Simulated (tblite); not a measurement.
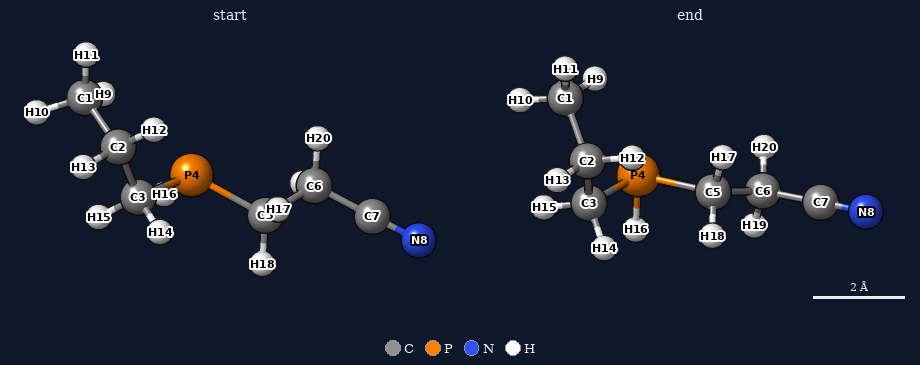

The structure of C$_{6}$H$_{12}$NP before (left) and after (right) a relaxation, at one scale.

A ball-and-stick model, seen from a free direction.

The calculation used tblite 0.8.0, GFN2-xTB geometry optimisation, gas phase. 

Summarise the run.

Answer. The atom that moves furthest after the best rigid fit is H17 (1.22 Å). Largest moves by element: H 1.22 Å, N 1.04 Å, C 0.60 Å, P 0.55 Å. Some distances before and after: P4–H16 1.472 → 1.405 Å, C6–H20 1.126 → 1.094 Å, C2–C3 1.497 → 1.526 Å, C1–H10 1.117 → 1.088 Å. Among the angles between lasting bonds that change: C3–P4–C5 111.9° → 98.7°, C5–P4–H16 107.3° → 94.6°, C3–P4–H16 106.3° → 93.9°. Among other motions, groups turn about C3–P4 by about 55°, C1–C2 by about 30°, P4–C5 by about 20°. Over 152 geometry steps the energy falls by 89.3 kJ/mol.

Cost: the GFN2-xTB geometry optimisation behind this (20 atoms in its input) took 1.2 s on one thread of Arm Neoverse V1, with a peak memory of 0.18 GiB. The host was shared with other jobs, which can slow a run.
